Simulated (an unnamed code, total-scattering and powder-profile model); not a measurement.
# The PDF of Be5Ga3

Space group Cmmm (no. 65), a = 7.1344 Å, b = 7.2853 Å, c = 3.6125 Å.

| site | atom | x | y | z |
| --- | --- | --- | --- | --- |
| 4j | Ga | 1/2 | 0.2716 | 1/2 |
| 2b | Ga | 1/2 | 0 | 0 |
| 4h | Be | 0.7548 | 0 | 1/2 |
| 4e | Be | 1/4 | 3/4 | 0 |
| 2a | Be | 0 | 0 | 0 |

A made-up structure: cell and coordinates come from a PBE relaxation of a made-up starting structure.

Simulated PDF in the usual small-box form: Gaussian pair peaks weighted by bi bj/⟨b⟩² (atomic numbers for X-rays), the baseline −4πρ₀r, resolution damping and a Fourier cut at Qmax. Settings: neutron weights, Uiso Ga 0.0104, Be 0.017 Å², Qmax 25 Å⁻¹, Qdamp 0.006 Å⁻¹, Qbroad 0.01 Å⁻¹, δ₂ 1 Å², r up to 20.0 Å.

Predict G(r) up to 20 Å.

| maximum (Å) | G (Å⁻²) | heaviest pairs near it |
| --- | --- | --- |
| 2.55 | 8.0 | Ga–Be 2.415 to 2.562 Å, 8 per Ga on average; Be–Be 2.515 to 2.565 Å, 6.4 per Be on average |
| 3.59 | -0.2 | Be–Be 3.499 to 3.641 Å, 5.2 per Be on average; Ga–Ga 3.581 to 3.612 Å, 3.3 per Ga on average; Ga–Be 3.567 to 3.643 Å, 1.3 per Ga on average |

Weights bi bj/⟨b⟩² an atom pair: Ga–Ga 0.92, Ga–Be 0.98, Be–Be 1.05.

Further pairs under 3.3 Å, not among the heaviest above: Ga–Ga 2.679 Å, 2.7 per Ga; Ga–Be 2.687 Å, 1.3 per Ga.

Maxima of clear prominence from the shortest distance on, r in Å (G in Å⁻²): 2.55 (8.0), 3.59 (-0.2), 4.41 (7.2), 5.09 (-0.1), 5.69 (3.1), 6.74 (8.4), 7.66 (2.4), 9.16 (7.8), 9.88 (0.0), 11.09 (4.9), 13.27 (6.0), 14.69 (3.0), 15.48 (4.1), 16.75 (4.5), 17.77 (0.7), 18.86 (1.8), 19.38 (1.5).

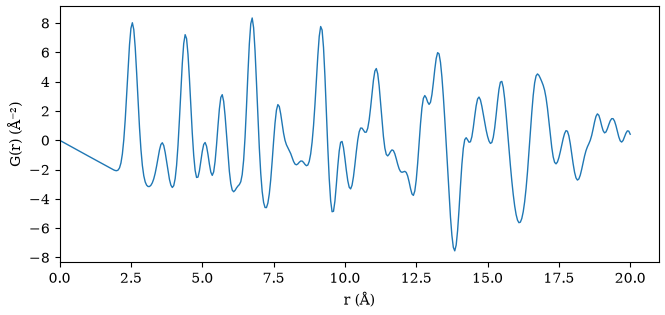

Cost of the run (unnamed code, cell relaxation, PBE, Be5Ga3, 8 atoms, k-mesh 6×6×7, cutoff 420 eV): 19 s of wall time on 4 threads of Intel Xeon at 2.60GHz (Ice Lake), shared host.

[A formula made up here can match a known compound.]
